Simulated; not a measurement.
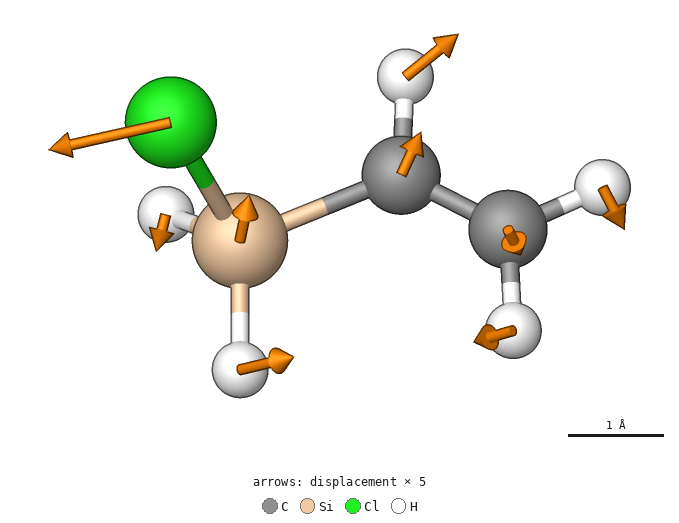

This is a relaxation of C2H5ClSi (coarse preliminary run). The starting structure is drawn; orange arrows show the displacements, magnified 5 times. The two geometries are superimposed by the best rigid fit.

Style: ball-and-stick. Shown at a tilt.

The start comes from a force field.

All numbers below come from RKS PBE-D4/def2-SVP.

Input
```yaml
crystal:
  periodic: [false, false, false]
  atoms:
    - {symbol: C, position_ang: [0.474500, 1.309400, -0.695000]}
    - {symbol: C, position_ang: [0.401900, 0.444500, 0.278700]}
    - {symbol: Si, position_ang: [-0.677400, -1.045700, 0.362800]}
    - {symbol: Cl, position_ang: [0.776200, -2.561800, 0.165600]}
    - {symbol: H, position_ang: [-0.208600, 1.273400, -1.602600]}
    - {symbol: H, position_ang: [1.099900, 2.221600, -0.660300]}
    - {symbol: H, position_ang: [1.095000, 0.571500, 1.133900]}
    - {symbol: H, position_ang: [-1.256400, -1.155200, 1.697500]}
    - {symbol: H, position_ang: [-1.616700, -1.103900, -0.697700]}
basis:
  gaussian: {orbitals: def2-SVP}
hamiltonian: {xc: pbe, dispersion: d4}
relax: {f_tol: 0.03, max_steps: 200}
```

Launched with:
```bash
dft run in.yaml --threads 2 --pin off --events-out ev --progress --plain --max-ram 32768MiB --backend cpu
```

Q: Atoms of which element are displaced furthest, and by how much?

A: Chlorine: up to 0.27 Å, against 0.16 Å for hydrogen.

Q: What did the optimiser do to the structure, and how much energy did it gain?

A: The energy falls by 0.268 eV in 5 accepted moves (6 points after the start). Largest force component: 2.7 eV/Å at the start, 0.017 eV/Å at the end. The line search rejected the trial step at point 4 of the run, counted from 0. The atom that moves furthest after the best rigid fit is Cl4 (0.27 Å). By element the largest moves are Cl 0.27 Å, H 0.16 Å, Si 0.11 Å, C 0.10 Å. Among the contacts that change: Si3–H9 1.418 → 1.501 Å, C1–C2 1.304 → 1.349 Å, Si3–H8 1.459 → 1.502 Å, C1–H5 1.137 → 1.104 Å. Among the angles between lasting bonds that change: C2–Si3–Cl4 100.0° → 110.2°, C1–C2–Si3 127.1° → 122.4°, H8–Si3–H9 114.7° → 110.5°.

Cost: a run of the calculation behind this (9 atoms in its input) took 13 s (wall time) on 2 threads (processor not recorded). The program was a development build.
